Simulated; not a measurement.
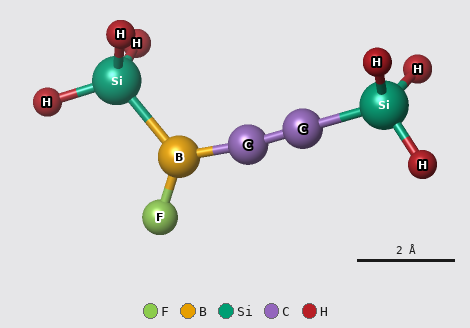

Fig. 1: The input geometry (ball-and-stick view, seen at a tilt).

# Frequency calculation, with input and output: C2H6BFSi2

- system: C2H6BFSi2
- method: RKS PBE/def2-SVP

It belongs to a series of runs on one base structure; here: vibrations at the highest image of the band.

## The input
```yaml
crystal:
  periodic: [false, false, false]
  atoms:
    - { symbol: F, position_ang: [-2.154026, -1.963722, 0.189838] }
    - { symbol: B, position_ang: [-1.148304, -1.155548, 0.553566] }
    - { symbol: Si, position_ang: [-0.600897, -1.00384, 2.518259] }
    - { symbol: C, position_ang: [-0.42734, -0.326084, -0.505886] }
    - { symbol: C, position_ang: [0.229063, 0.397323, -1.270656] }
    - { symbol: Si, position_ang: [1.193664, 1.478885, -2.410045] }
    - { symbol: H, position_ang: [0.89944, -1.009485, 2.656215] }
    - { symbol: H, position_ang: [-1.096083, 0.314787, 3.061668] }
    - { symbol: H, position_ang: [-1.175915, -2.108677, 3.364655] }
    - { symbol: H, position_ang: [0.826817, 2.908057, -2.130161] }
    - { symbol: H, position_ang: [0.871254, 1.141439, -3.836696] }
    - { symbol: H, position_ang: [2.659427, 1.271665, -2.156854] }
basis:
  gaussian: { orbitals: def2-SVP }
hamiltonian:
  xc: pbe
phonons: {}
```

Hardware: 2 threads of Intel Xeon @ 2.50GHz (Skylake/Cascade Lake), 16 GiB of memory available, shared host.

Command:
```bash
dft run input.yaml --threads 2 --pin off --max-ram 3072MiB --backend cpu --events-out ev --progress --plain --runs-dir out
```

## What the program printed
```
Engine: dft, x86_64-unknown-linux-gnu
Functional definition: PBE
  parameter kappa = 0.804
  parameter beta = 0.06672455060314922
  exchange = pbe_x(kappa = kappa, mu = beta*pi^2/3)
  correlation = pbe_c(beta = beta)
1358 factors; their error is unknown
mean field evaluation 1: about -21290.0825 eV, gradient 4.4e1 eV
mean field evaluation 2: about -21281.6336 eV, gradient 6.9e1 eV
mean field evaluation 4: about -21295.4533 eV, gradient 9.6e0 eV
mean field evaluation 8: about -21295.6873 eV, gradient 3.3e-1 eV
mean field evaluation 16: about -21295.5966 eV, gradient 2.4e-4 eV
mean field -21295.59660272 eV, -782.5987404762 hartree, gradient 9.3e-6 eV, S^2 0.000000; 0 other end points of the search recorded, 0 dependent functions left out
the calculation of the forces begins
reference -21295.59664866 eV, -782.5987421644 hartree; 30, 30 occupied and 92, 92 virtual orbitals, 1358 factors
these checks for a lower state are left out or cut short: stability, starts, cluster_reference, orbital_swaps, neighbouring_geometries, increment
1358 factors; their error is unknown
mean field -21295.59653670 eV, -782.5987380498 hartree, gradient 2.0e-6 eV, S^2 0.000000; 0 other end points of the search recorded, 0 dependent functions left out
[... from here on the field's lines of each further geometry are left out, up to the last ...]
the calculation of the forces begins
reference -21295.59663850 eV, -782.5987417912 hartree; 30, 30 occupied and 92, 92 virtual orbitals, 1358 factors
these checks for a lower state are left out or cut short: stability, starts, cluster_reference, orbital_swaps, neighbouring_geometries, increment
1358 factors; their error is unknown
mean field evaluation 448: about -21295.5966 eV, gradient 3.5e-6 eV
mean field -21295.59659840 eV, -782.5987403172 hartree, gradient 9.3e-7 eV, S^2 0.000000; 0 other end points of the search recorded, 0 dependent functions left out
the calculation of the forces begins
reference -21295.59664433 eV, -782.5987420054 hartree; 30, 30 occupied and 92, 92 virtual orbitals, 1358 factors
WARN: phonons: 3 modes above zero are rigid motions of the cell's bodies and no vibrations: the zero-point energy, free energy, entropy and heat capacity leave them out. With what each would have added to F at 1000 K, by the weight of its row in the mesh: 0.00 cm⁻¹ (-1.054 eV; rigid weight 1.000, of which rotation 0.000), 0.99 cm⁻¹ (-0.565 eV; rigid weight 0.983, of which rotation 0.982), 6.05 cm⁻¹ (-0.409 eV; rigid weight 0.697, of which rotation 0.697). A body is a set of atoms that hang together within twice the van der Waals contact; here: 12 atoms, out of reach of every periodic image. What nothing holds moves and turns at no cost, which is at zero frequency: what stands here is left by the forces on the atoms, the periodic images, the SCF threshold and the grid, and changes its size and its sign with the last two. The forces' share comes down as the geometry is relaxed further. The table is the vibrational part alone. If the cell is meant as a crystal, declare phonons.rigid_motions: translations: the three translations of the whole cell alone are then left out. The least rigid weight left out is 0.69732 and the largest kept is 0.36562. The rigid motions are mixed with soft vibrations: those modes' frequencies are not settled, nor the sums by as much as one such mode adds.
WARN: phonons: modes at or below zero, which the zero-point energy, F, S and C_V leave out: 1, the lowest at -5.25 cm⁻¹. A minimum has none, and a first-order saddle one
Total energy: -21295.59664866 eV, -782.5987421644 hartree
Atom 0 at    -2.154026    -1.963722     0.189838 Å, force     0.002147     0.001005    -0.001704 eV/Å
Atom 1 at    -1.148304    -1.155548     0.553566 Å, force     0.001131    -0.004770    -0.005045 eV/Å
Atom 2 at    -0.600897    -1.003840     2.518259 Å, force    -0.004793    -0.001203     0.001241 eV/Å
Atom 3 at    -0.427340    -0.326084    -0.505886 Å, force     0.011913     0.011358     0.013903 eV/Å
Atom 4 at     0.229063     0.397323    -1.270656 Å, force    -0.006947     0.001658    -0.008297 eV/Å
Atom 5 at     1.193664     1.478885    -2.410045 Å, force    -0.000008    -0.004831     0.001625 eV/Å
Atom 6 at     0.899440    -1.009485     2.656215 Å, force     0.000672    -0.000803    -0.000548 eV/Å
Atom 7 at    -1.096083     0.314787     3.061668 Å, force     0.000945     0.000086     0.000406 eV/Å
Atom 8 at    -1.175915    -2.108677     3.364655 Å, force    -0.002362    -0.001705     0.001427 eV/Å
Atom 9 at     0.826817     2.908057    -2.130161 Å, force     0.000160     0.001613    -0.000083 eV/Å
Atom 10 at     0.871254     1.141439    -3.836696 Å, force    -0.000697    -0.002372    -0.001762 eV/Å
Atom 11 at     2.659427     1.271665    -2.156854 Å, force    -0.002161    -0.000035    -0.001163 eV/Å
Dipole moment:     0.194616     0.203130    -0.174515 e Å
Vibrations: -5.25 18.98 58.71 93.97 169.44 253.35 284.14 382.46 392.37 433.98 554.17 621.87 650.16 654.04 685.82 835.61 883.96 896.06 899.97 902.60 907.18 1037.10 1282.54 2142.16 2152.34 2157.89 2167.48 2179.76 2185.83 2188.40 cm⁻¹, zero-point energy 1.740262 eV
```

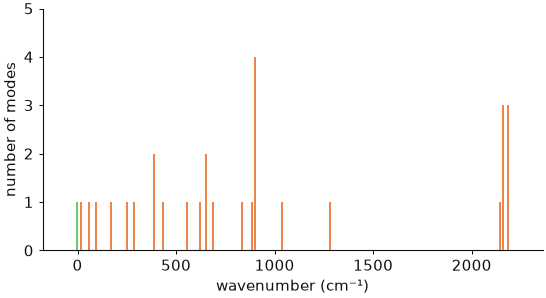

Fig. 2: Harmonic vibrational wavenumbers from the force constants; neighbouring modes closer than 10 cm⁻¹ are counted in one stick. 30 modes from 3i to 2188 cm⁻¹, none imaginary beyond the noise of the force constants (under 8i cm⁻¹).

## Key numbers

| quantity | value |
| --- | --- |
| outcome | converged |
| total energy | −21295.5966 eV |
| mean-field energy | −21295.5966 eV |
| largest force (length of the vector) | 0.022 eV/Å |
| wall time | 2 min (CPU time 3.9 min) |
| peak memory | 0.17 GiB |
